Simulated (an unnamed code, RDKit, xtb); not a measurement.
# GaPNH2F2: from the formula to a structure, part 2 of 2

Task: start from the formula GaPNH2F2 (odd number of electrons), draw up candidate structures, narrow them down in stages, and characterise the one that lies lowest at 298.15 K.

xtb, the unnamed code and PySCF; isolated molecules. Earlier steps stand in the parts before.

## 10. Last filter: a higher level

Each finalist gets a single point at CCSD(T)/def2-SVP + MP2/def2-TZVPP - MP2/def2-SVP.

c011a, CCSD(T)/def2-SVP:

The input, input.yaml:

```yaml
crystal:
  periodic: [false, false, false]
  atoms:
    - {symbol: F, position_ang: [0.553989, 3.095216, 3.901427]}
    - {symbol: F, position_ang: [3.315095, 3.741081, 3.089470]}
    - {symbol: Ga, position_ang: [2.036187, 2.544544, 3.093625]}
    - {symbol: "N", position_ang: [0.249371, 0.266503, 2.847810]}
    - {symbol: P, position_ang: [1.851919, 0.408153, 2.280011]}
    - {symbol: H, position_ang: [-0.268646, -0.593020, 2.694193]}
    - {symbol: H, position_ang: [-0.252567, 0.998453, 3.347391]}
basis:
  gaussian:
    orbitals: def2-SVP
magnetization:
  spin_polarized: true
  initial_magnetization: 1
correlation:
  method: ccsd_t
  frozen_orbitals: {F: 1, H: 0, Ga: 9, "N": 1, P: 5}
scf:
  omitted_lower_state_checks: [cluster_reference]
```

The run is started by

```sh
$ dft run input.yaml --threads 2 --pin off --max-ram 4350MiB --events-out events.jsonl --progress --plain --runs-dir runs
```

What it wrote, cut to the lines that bear on the results:

```text
Warning: RAYON_NUM_THREADS=2 ignored (pool sized by the plan → 2); use --threads N
Functional definition: HF
  name "HF"
[...]
979 factors; integrals over basis functions are off by at most 1.3e-3 eV
[...]
mean field -68518.49921912 eV, -2518.0084027957 hartree, gradient 2.3e-6 eV, S^2 0.764368; 1 other end points of the search recorded, 0 dependent functions left out
17 core orbitals not correlated: weight in the atoms' cores, before any rotation towards them, 1.000 or more for the frozen orbitals, at most 0.000 for the correlated occupied ones
reference -68518.49921912 eV, -2518.0084027957 hartree; 20, 19 occupied and 65, 66 virtual orbitals, 979 factors
second order -23.05565417 eV of doubles, -0.00000000 eV of singles
cycle   1  -22.66109525 eV  change    3.9e-1 eV  update   1.3e-1
[...]
cycle  10  -23.46468505 eV  change   -5.1e-6 eV  update   4.6e-5
perturbative correction -0.60601575 eV, -0.0222706680 hartree
Total energy: -68542.56991992 eV, -2518.8929847344 hartree
Checks for a lower state left out: cluster_reference
```

Wall time 14 s (2 threads of AMD EPYC 9R45 (Zen 5), shared host); peak memory 0.93 GiB.

## 11. c011a at MP2/def2-TZVPP

The input, input.yaml:

```yaml
crystal:
  periodic: [false, false, false]
  atoms:
    - {symbol: F, position_ang: [0.553989, 3.095216, 3.901427]}
    - {symbol: F, position_ang: [3.315095, 3.741081, 3.089470]}
    - {symbol: Ga, position_ang: [2.036187, 2.544544, 3.093625]}
    - {symbol: N, position_ang: [0.249371, 0.266503, 2.847810]}
    - {symbol: P, position_ang: [1.851919, 0.408153, 2.280011]}
    - {symbol: H, position_ang: [-0.268646, -0.593020, 2.694193]}
    - {symbol: H, position_ang: [-0.252567, 0.998453, 3.347391]}
basis:
  gaussian:
    orbitals: def2-TZVPP
total_charge: 0
magnetization:
  spin_polarized: true
  initial_magnetization: 1
correlation:
  method: mp2
  frozen_orbitals: {F: 1, H: 0, Ga: 9, "N": 1, P: 5}
```

The run is started by

```sh
$ dft run input.yaml --threads 2 --pin off --max-ram 4350MiB --events-out events.jsonl --progress --plain --runs-dir runs
```

What it wrote, cut to the lines that bear on the results:

```text
Warning: RAYON_NUM_THREADS=2 ignored (pool sized by the plan → 2); use --threads N
[... 2 set-up lines as earlier in the session ...]
[...]
1338 factors; integrals over basis functions are off by at most 1.1e-3 eV
[...]
mean field -68537.40009522 eV, -2518.7029971810 hartree, gradient 2.3e-6 eV, S^2 0.771434; 0 other end points of the search recorded, 0 dependent functions left out
17 core orbitals not correlated: weight in the atoms' cores, before any rotation towards them, 1.000 or more for the frozen orbitals, at most 0.000 for the correlated occupied ones
reference -68537.40009522 eV, -2518.7029971810 hartree; 20, 19 occupied and 174, 175 virtual orbitals, 1338 factors
second order -28.85568555 eV of doubles, -0.00000000 eV of singles
Total energy: -68566.25578077 eV, -2519.7634240658 hartree
```

Wall time 3.3 s (2 threads of AMD EPYC 9R45 (Zen 5), shared host); peak memory 0.66 GiB.

## 12. c359ar at CCSD(T)/def2-SVP

The input, input.yaml:

```yaml
crystal:
  periodic: [false, false, false]
  atoms:
    - symbol: F
      position_ang: [-0.567782, -0.190566, 2.704580]
    - symbol: F
      position_ang: [-0.343660, 1.774058, 4.927019]
    - symbol: Ga
      position_ang: [0.478223, 0.815160, 3.700885]
    - symbol: N
      position_ang: [1.606039, 2.095511, 2.457643]
    - symbol: P
      position_ang: [2.760625, 0.914624, 3.382916]
    - symbol: H
      position_ang: [1.769709, 3.079741, 2.684726]
    - symbol: H
      position_ang: [1.647408, 1.986399, 1.441085]
basis:
  gaussian:
    orbitals: def2-SVP
magnetization:
  spin_polarized: true
  initial_magnetization: 1
correlation:
  method: ccsd_t
  frozen_orbitals: {F: 1, H: 0, Ga: 9, "N": 1, P: 5}
scf:
  omitted_lower_state_checks: [cluster_reference]
```

The run is started by

```sh
$ dft run input.yaml --threads 2 --pin off --max-ram 4350MiB --events-out events.jsonl --progress --plain --runs-dir runs
```

What it wrote, cut to the lines that bear on the results:

```text
Warning: RAYON_NUM_THREADS=2 ignored (pool sized by the plan → 2); use --threads N
[... 2 set-up lines as earlier in the session ...]
[...]
976 factors; integrals over basis functions are off by at most 1.4e-3 eV
[...]
mean field -68518.25506379 eV, -2517.9994302529 hartree, gradient 6.5e-6 eV, S^2 0.769236; 1 other end points of the search recorded, 0 dependent functions left out
17 core orbitals not correlated: weight in the atoms' cores, before any rotation towards them, 1.000 or more for the frozen orbitals, at most 0.000 for the correlated occupied ones
reference -68518.25506379 eV, -2517.9994302529 hartree; 20, 19 occupied and 65, 66 virtual orbitals, 976 factors
second order -23.01884611 eV of doubles, -0.00000000 eV of singles
cycle   1  -22.64995773 eV  change    3.7e-1 eV  update   1.3e-1
[...]
cycle  11  -23.44674502 eV  change    1.9e-5 eV  update   3.0e-5
perturbative correction -0.59806178 eV, -0.0219783651 hartree
Total energy: -68542.29987059 eV, -2518.8830606048 hartree
Checks for a lower state left out: cluster_reference
```

Wall time 14 s (2 threads of AMD EPYC 9R45 (Zen 5), shared host); peak memory 0.93 GiB.

## 13. Free energies and the winner

Energies in kcal/mol from c011a; G adds the thermal terms to the CCSD(T)/def2-SVP + MP2/def2-TZVPP - MP2/def2-SVP energy.

```
 label                    SMILES     spin  B3LYP-D3(BJ)/def2-SVP  HF/def2-SVP  MP2/def2-SVP  CCSD(T)/def2-SVP + MP2/def2-TZVPP - MP2/def2-SVP     G  share at equilibrium     T1
 c011a          N[P][Ga]([F])[F]  doublet                    0.0          0.0           0.0                                               0.0   0.0               100.0 %  0.018
 c321d    [F][GaH]1[NH][P][F]1 ‡  doublet                   13.7         11.2          12.0                                              11.5   9.2               < 0.1 %  0.017
c359ar  [F][Ga-]1([F])[NH2+][P]1  doublet                   11.8          5.6           6.5                                              10.0  10.0               < 0.1 %  0.015
```

‡ marks the bonded skeleton alone, with all bonds drawn single: no Lewis structure was assigned that passes a check against the bond lengths.

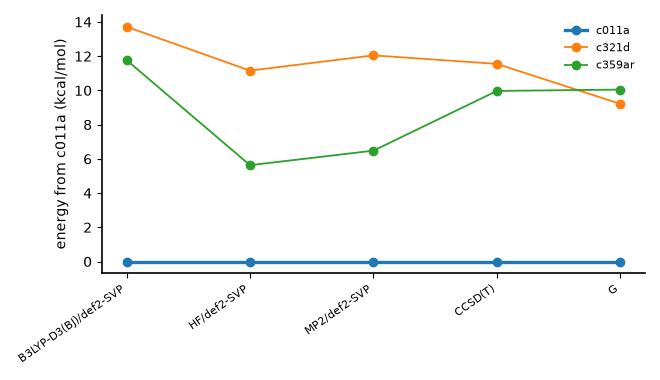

The finalists at each level, measured from c011a.

Lowest found: c011a, `N[P][Ga]([F])[F]`, a doublet of point group Cs. Bond lengths: F1–Ga3 1.776 Å, F2–Ga3 1.751 Å, Ga3–P5 2.293 Å, N4–P5 1.706 Å, N4–H6 1.015 Å, N4–H7 1.018 Å. Angles: F1–Ga3–F2 113.5°, F1–Ga3–P5 112.5°, F2–Ga3–P5 134.0°, Ga3–P5–N4 92.0°, P5–N4–H6 119.9°, P5–N4–H7 124.5°, H6–N4–H7 115.5°.

```xyz
7

F     0.5540    3.0952    3.9014
F     3.3151    3.7411    3.0895
Ga    2.0362    2.5445    3.0936
N     0.2494    0.2665    2.8478
P     1.8519    0.4082    2.2800
H    -0.2686   -0.5930    2.6942
H    -0.2526    0.9985    3.3474
```

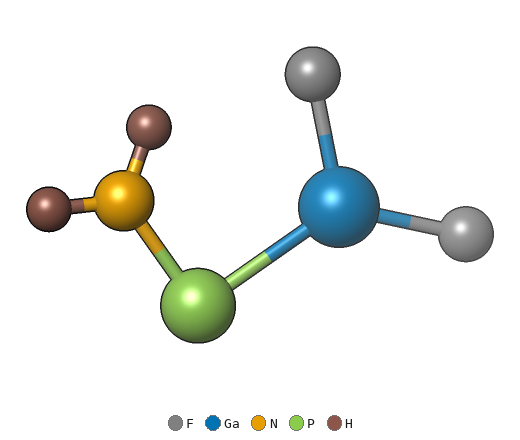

The lowest structure found, seen from a chosen angle (fluorine grey, gallium blue, nitrogen amber, phosphorus green, hydrogen brown).

## 14. Density, orbitals and dipole (PBE0/def2-TZVPD)

The input, input.yaml:

```yaml
crystal:
  periodic: [false, false, false]
  atoms:
    - {symbol: F, position_ang: [0.553989, 3.095216, 3.901427]}
    - {symbol: F, position_ang: [3.315095, 3.741081, 3.089470]}
    - {symbol: Ga, position_ang: [2.036187, 2.544544, 3.093625]}
    - {symbol: N, position_ang: [0.249371, 0.266503, 2.847810]}
    - {symbol: P, position_ang: [1.851919, 0.408153, 2.280011]}
    - {symbol: H, position_ang: [-0.268646, -0.593020, 2.694193]}
    - {symbol: H, position_ang: [-0.252567, 0.998453, 3.347391]}
basis:
  gaussian:
    orbitals: def2-TZVPD
magnetization:
  spin_polarized: true
  initial_magnetization: 1
hamiltonian:
  xc: {name: PBE0}
output:
  forces: true
  orbitals: {seedname: orbitals}
```

The run is started by

```sh
$ dft run input.yaml --threads 2 --pin off --max-ram 4350MiB --events-out events.jsonl --progress --plain --runs-dir runs
```

What it wrote, cut to the lines that bear on the results:

```text
Warning: RAYON_NUM_THREADS=2 ignored (pool sized by the plan → 2); use --threads N
Functional definition: PBE0
  name "PBE0"
[...]
1391 factors; their error is unknown
[...]
mean field -68611.69041330 eV, -2521.4331160148 hartree, gradient 7.2e-5 eV, S^2 0.756306; 0 other end points of the search recorded, 0 dependent functions left out
[...]
reference -68611.69045535 eV, -2521.4331175601 hartree; 37, 36 occupied and 195, 196 virtual orbitals, 1391 factors
[...]
Atom 2 at     2.036187     2.544544     3.093625 Å, force     0.038005     0.020405    -0.006590 eV/Å
Atom 3 at     0.249371     0.266503     2.847810 Å, force     0.225523     0.011868    -0.083216 eV/Å
Atom 4 at     1.851919     0.408153     2.280011 Å, force    -0.646235     0.108916     0.297867 eV/Å
Atom 5 at    -0.268646    -0.593020     2.694193 Å, force     0.220952     0.312279     0.042949 eV/Å
Atom 6 at    -0.252567     0.998453     3.347391 Å, force     0.196541    -0.291740    -0.197664 eV/Å
Dipole moment:    -0.364454    -0.677782    -0.138412 e Å
```

It took 5.1 s on 2 threads of AMD EPYC 9R45 (Zen 5), shared host; peak memory 0.92 GiB.

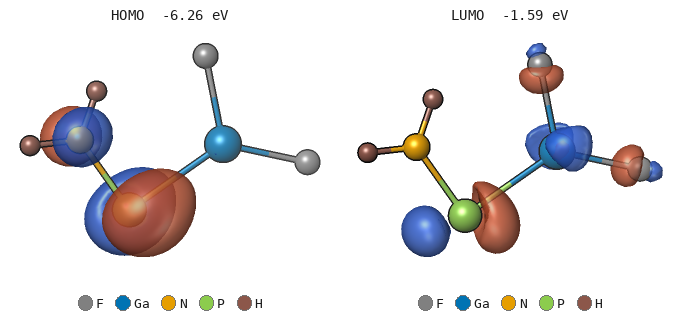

Frontier orbitals of this run (spin up), surfaces at ±0.2 Å^-3/2.

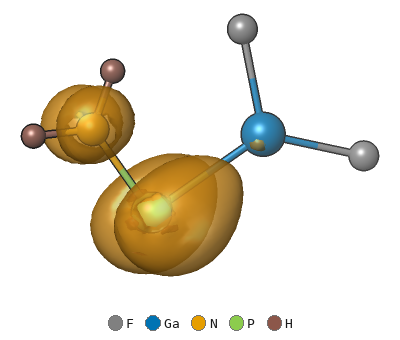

Spin density, surfaces at ±0.03 e/Å³.

## 15. Frequencies after a tight-binding relaxation (GFN2-xTB)

The input, start.xyz:

```xyz
7
c011a
F      0.553989     3.095216     3.901427
F      3.315095     3.741081     3.089470
Ga     2.036187     2.544544     3.093625
N      0.249371     0.266503     2.847810
P      1.851919     0.408153     2.280011
H     -0.268646    -0.593020     2.694193
H     -0.252567     0.998453     3.347391
```

The run is started by

```sh
$ xtb start.xyz --gfn 2 --ohess tight --uhf 1
```

What it wrote, cut to the lines that bear on the results:

```text
[...]
         ::                     SUMMARY                     ::
         :::::::::::::::::::::::::::::::::::::::::::::::::::::
         :: total energy             -17.247783963806 Eh    ::
         :: gradient norm              0.000370397862 Eh/a0 ::
         :: HOMO-LUMO gap              1.475176199551 eV    ::
         ::.................................................::
         :: SCC energy               -17.306854080772 Eh    ::
         :: -> isotropic ES            0.060390681488 Eh    ::
         :: -> anisotropic ES         -0.004232817551 Eh    ::
         :: -> anisotropic XC          0.003309681964 Eh    ::
         :: -> dispersion             -0.004122652865 Eh    ::
         :: repulsion energy           0.059070116966 Eh    ::
         :: add. restraining           0.000000000000 Eh    ::
         :: total charge              -0.000000000000 e     ::
         :::::::::::::::::::::::::::::::::::::::::::::::::::::
[...]
          | TOTAL ENERGY              -17.247783963806 Eh   |
          | TOTAL ENTHALPY            -17.211576023824 Eh   |
          | TOTAL FREE ENERGY         -17.254347899888 Eh   |
          | GRADIENT NORM               0.000370394684 Eh/α |
[...]
```

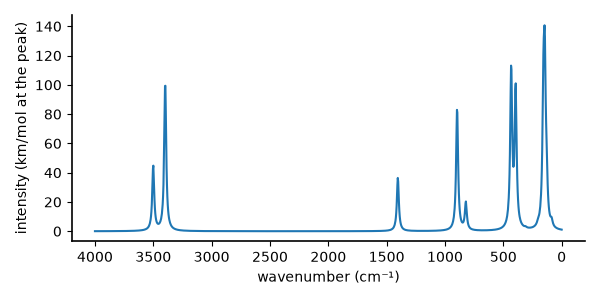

Harmonic infrared spectrum, unscaled, lines broadened by 10 cm⁻¹.

## 16. The cation at the same geometry (PBE0/def2-TZVPD)

Edit input.yaml of step 14 so:

```diff
@@ -11,11 +11,4 @@
 basis:
-  gaussian:
-    orbitals: def2-TZVPD
-magnetization:
-  spin_polarized: true
-  initial_magnetization: 1
-hamiltonian:
-  xc: {name: PBE0}
-output:
-  forces: true
-  orbitals: {seedname: orbitals}
+  gaussian: {orbitals: def2-TZVPD}
+total_charge: 1
+hamiltonian: {xc: pbe0}
```

The run is started by

```sh
$ dft run input.yaml --threads 2 --pin off --max-ram 4350MiB --events-out events.jsonl --progress --plain --runs-dir runs
```

What it wrote, cut to the lines that bear on the results:

```text
Warning: RAYON_NUM_THREADS=2 ignored (pool sized by the plan → 2); use --threads N
[... 2 set-up lines as earlier in the session ...]
[...]
1391 factors; their error is unknown
[...]
mean field -68603.26613304 eV, -2521.1235294254 hartree, gradient 6.8e-5 eV, S^2 0.000000; 0 other end points of the search recorded, 0 dependent functions left out
reference -68603.26617348 eV, -2521.1235309115 hartree; 36, 36 occupied and 196, 196 virtual orbitals, 1391 factors
Total energy: -68603.26617348 eV, -2521.1235309115 hartree
```

Wall time 2 s (2 threads of AMD EPYC 9R45 (Zen 5), shared host).

Difference from the parent: 8.42 eV. Only this spin of the product was run; a higher spin can lie lower.

## 17. The anion at the same geometry (PBE0/def2-TZVPD)

Edit input.yaml of step 16 so:

```diff
@@ -6,3 +6,3 @@
     - {symbol: Ga, position_ang: [2.036187, 2.544544, 3.093625]}
-    - {symbol: N, position_ang: [0.249371, 0.266503, 2.847810]}
+    - {symbol: "N", position_ang: [0.249371, 0.266503, 2.847810]}
     - {symbol: P, position_ang: [1.851919, 0.408153, 2.280011]}
@@ -12,3 +12,4 @@
   gaussian: {orbitals: def2-TZVPD}
-total_charge: 1
+total_charge: -1
 hamiltonian: {xc: pbe0}
+scf: {lower_state_search: "off"}
```

The run is started by

```sh
$ dft run input.yaml --threads 2 --pin off --max-ram 4350MiB --events-out events.jsonl --progress --plain --runs-dir runs
```

What it wrote, cut to the lines that bear on the results:

```text
Warning: RAYON_NUM_THREADS=2 ignored (pool sized by the plan → 2); use --threads N
[... 2 set-up lines as earlier in the session ...]
[...]
1391 factors; their error is unknown
[...]
mean field -68612.99676440 eV, -2521.4811235322 hartree, gradient 3.0e-6 eV, S^2 0.000000; 0 other end points of the search recorded, 0 dependent functions left out
reference -68612.99680522 eV, -2521.4811250322 hartree; 37, 37 occupied and 195, 195 virtual orbitals, 1391 factors
Total energy: -68612.99680522 eV, -2521.4811250322 hartree
Checks for a lower state left out: stability, starts, cluster_reference, orbital_swaps, neighbouring_geometries, increment
```

It took 1.7 s on 2 threads of AMD EPYC 9R45 (Zen 5), shared host.

Parent less the species with the added electron: 1.31 eV.

## 18. The quartet at the same geometry (PBE0/def2-TZVPD)

The input, input.yaml:

```yaml
basis:
  gaussian: {orbitals: def2-TZVPD}
crystal:
  periodic: [false, false, false]
  atoms:
    - symbol: F
      position_ang: [0.553989, 3.095216, 3.901427]
    - symbol: F
      position_ang: [3.315095, 3.741081, 3.089470]
    - symbol: Ga
      position_ang: [2.036187, 2.544544, 3.093625]
    - symbol: N
      position_ang: [0.249371, 0.266503, 2.847810]
    - symbol: P
      position_ang: [1.851919, 0.408153, 2.280011]
    - symbol: H
      position_ang: [-0.268646, -0.593020, 2.694193]
    - symbol: H
      position_ang: [-0.252567, 0.998453, 3.347391]
total_charge: 0
magnetization: {spin_polarized: true, initial_magnetization: 3}
hamiltonian: {xc: pbe0}
```

The run is started by

```sh
$ dft run input.yaml --threads 2 --pin off --max-ram 4350MiB --events-out events.jsonl --progress --plain --runs-dir runs
```

What it wrote, cut to the lines that bear on the results:

```text
Warning: RAYON_NUM_THREADS=2 ignored (pool sized by the plan → 2); use --threads N
[... 2 set-up lines as earlier in the session ...]
[...]
1391 factors; their error is unknown
[...]
mean field -68607.26975432 eV, -2521.2706597936 hartree, gradient 1.9e-5 eV, S^2 3.756247; 4 other end points of the search recorded, 0 dependent functions left out
reference -68607.26980428 eV, -2521.2706616296 hartree; 38, 35 occupied and 194, 197 virtual orbitals, 1391 factors
Total energy: -68607.26980428 eV, -2521.2706616296 hartree
```

Run time: 7.5 s. Hardware: 2 threads of AMD EPYC 9R45 (Zen 5), shared host; peak memory 0.93 GiB.

It lies 4.42 eV above the doublet.

## 19. What came out

This closing draws on all 2 parts.

| quantity | value |
| --- | --- |
| lowest structure found | N[P][Ga]([F])[F], doublet, Cs |
| next finalist | [F][GaH]1[NH][P][F]1 ‡, doublet, 9.2 kcal/mol higher in G |
| share at equilibrium, among the finalists | 100.0 % |
| funnel | 133 starts, 75 minima at GFN2-xTB, 17 screening runs, 2 rescued, 6 relaxed, 3 ranked |
| harmonic wavenumbers, lowest and highest (B3LYP-D3(BJ)/def2-SVP) | 83 and 3657 cm⁻¹ |
| rotational constants, same geometry | 0.1651, 0.06064, 0.04435 cm⁻¹ |
| dipole moment (PBE0/def2-TZVPD) | 3.76 D |
| HOMO energy (highest over α and β) (PBE0/def2-TZVPD) | -6.26 eV |
| LUMO energy (lowest over α and β) (PBE0/def2-TZVPD) | -3.09 eV |
| vertical ionisation energy (to the singlet cation) | 8.42 eV |
| vertical electron affinity | 1.31 eV |
| vertical quartet less doublet | +4.42 eV |

What this shows: `N[P][Ga]([F])[F]` comes out lowest. The margin of 9.2 kcal/mol over the next finalist is beyond the usual error of the last level; it says nothing of structures that weren't ranked. B3LYP-D3(BJ)/def2-SVP, HF/def2-SVP and MP2/def2-SVP already put its bonding pattern lowest among the structures in one piece. 13 minima inside the window were never screened. A candidate that fell apart on refinement lay below the next finalist; fragments are not ranked, and their entropy would favour them further. The search is not exhaustive (a finite list of starts, one conformer a finalist), so a lower isomer can't be ruled out. Patterns outside the rules of the enumeration were met only by chance.

‡ marks the bonded skeleton alone, with all bonds drawn single: no Lewis structure was assigned that passes a check against the bond lengths.
